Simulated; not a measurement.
```xyz
11

B    -0.0578   -0.3805   -0.1486
H     0.0238   -0.6156    1.0296
O     1.0503   -0.5359   -0.9149
H     1.8307   -0.7761   -0.3819
C    -1.4099   -0.0473   -0.8184
H    -2.1139   -0.9006   -0.7275
H    -1.8968    0.8054   -0.3133
H    -1.3007    0.1979   -1.8878
O     0.0148    1.9604    1.0031
H     0.8521    2.3125    1.3612
H    -0.1631    1.1586    1.5609
```

Not at a stationary point (largest force 0.6 eV/Å).

These are results of an electronic-structure code, RKS LDA/def2-mTZVP, not measurements.

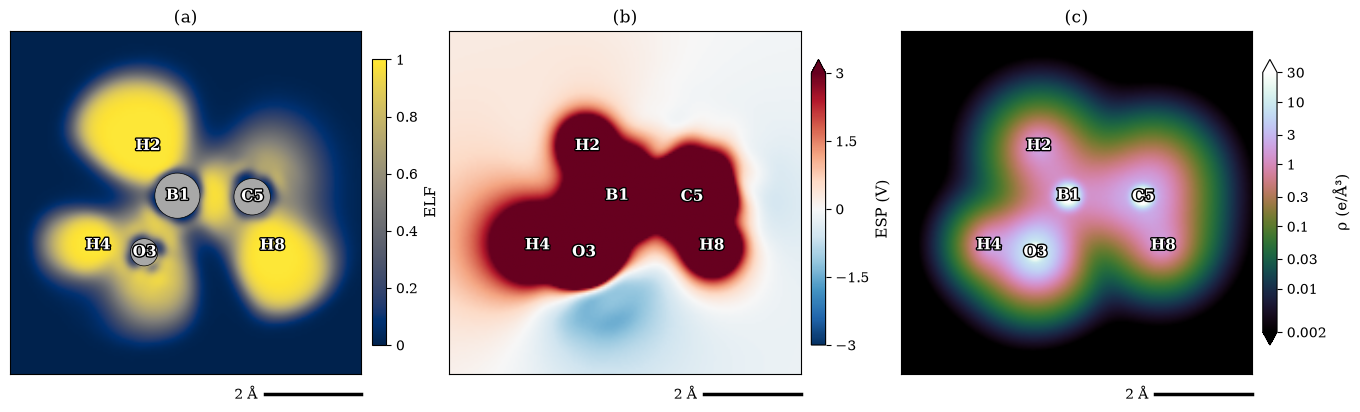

CH5BO···H2O. (a) ELF; (b) electrostatic potential; (c) total electron density on the plane of atoms O3, B1 and C5. Grey discs cover the atomic cores in the ELF map.

Q: Describe what can be read from this map.

A:
- The section cuts through B, H, O and C sites.
- B–O (1.36 Å): ρ is about 2.1 e/Å³ halfway; the ELF peaks at about 0.90 between the atoms: a polar covalent bond.
- C–B (1.55 Å): ρ is about 1.5 e/Å³ halfway; the ELF peaks at about 1 between the atoms: localised, covalent bonding.
- O–H (0.98 Å): ρ is about 3.6 e/Å³ halfway; the ELF climbs to about 1 towards the hydrogen, as it does in any bond to H: a covalent bond by its length.
- C–H (1.10 Å): ρ is about 1.9 e/Å³ halfway; the ELF climbs to about 1 towards the hydrogen (a covalent bond by its length).
- B–H (1.20 Å): the density is about 1.2 e/Å³ at the midpoint; the ELF climbs to about 1 towards the hydrogen (a covalent bond by its length).
- The ELF also peaks beside O3, away from the bonds: lone-pair regions.
- Outside the dense part of the complex the potential is most negative (−1.5 V) near O3.

Cost: the LDA/def2-mTZVP relaxation behind this (11 atoms in its input) took 13 s of wall time on 2 threads of Arm Neoverse V1, with a peak memory of 0.13 GiB. The command was `dft run input.yaml --threads 2 --pin off --max-ram 3072MiB --backend cpu --events-out ev --progress --plain --runs-dir out`. The host was shared, so the time is rough. The program was a development build.
